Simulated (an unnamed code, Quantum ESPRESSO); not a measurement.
# germanene, 2 layers, AB stacking: the gap along the path at a withheld member of a series

How the rows were computed: Quantum ESPRESSO 7.5, PBE, GBRV ultrasoft. Cell and atoms are relaxed without a field with a D3(BJ) correction and then held. Sawtooth field with dipole correction, 17 Å of vacuum in the starting cell, Fermi-Dirac smearing of 0.002 Ry; bands along a path at each field. The series steps the field along the normal.

```
field along the normal  gap along the path (eV)
                 0 V/Å                  −0.1332
              0.05 V/Å                  −0.1309
               0.1 V/Å                  −0.1289
               0.2 V/Å                  −0.1239
               0.3 V/Å                  −0.1190
```

One more run was made and is withheld. What is the gap along the path at 0.4 V/Å?

**Worked estimate.** The rows at 0.2 V/Å and 0.3 V/Å give a slope of (−0.1190 − (−0.1239))/(0.3 − (0.2)) = 0.049, so a straight line gives −0.1141 eV. A parabola through these and the row at 0.1 V/Å gives −0.1142 eV.

**The withheld run.** −0.1136 eV. The line misses by −0.0005 and the parabola by −0.0006 eV.

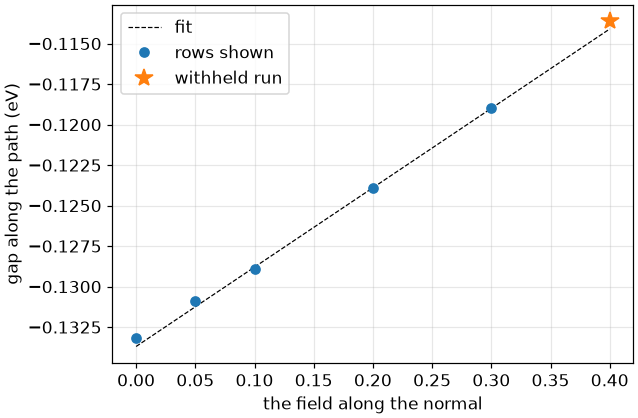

The rows shown, the fit and the withheld run.

Caveats: Ions are held; semilocal gaps are too small; in strong fields empty levels can belong to the vacuum; one stacking. Members without a usable value, or on the other side of zero field or charge, are not listed.

Wall times in the study that this comes from, which may hold more runs than are used here (PBE, Ge, 4 atoms), all on 4 MPI ranks of Arm Neoverse V1, shared host:

| program | run | k-mesh | cutoff | runs | wall time |
| --- | --- | --- | --- | --- | --- |
| Quantum ESPRESSO's pw.x | SCF | 6×6×1 | 40 Ry | 11 | 26 to 37 s each |
| Quantum ESPRESSO's pp.x | post-processing | – | – | 11 | 0.91 to 0.92 s each |
| Quantum ESPRESSO's pw.x | bands at fixed density | – | 40 Ry | 11 | 25 to 27 s each |

Each time is that of one step. Some steps read the files of earlier runs, which need not all be listed here.

[Logs are printed without paths, hosts, clocks, repeated set-up lines and the standing remarks that a program may print on its own settings, such as how far it seeks lower states.]
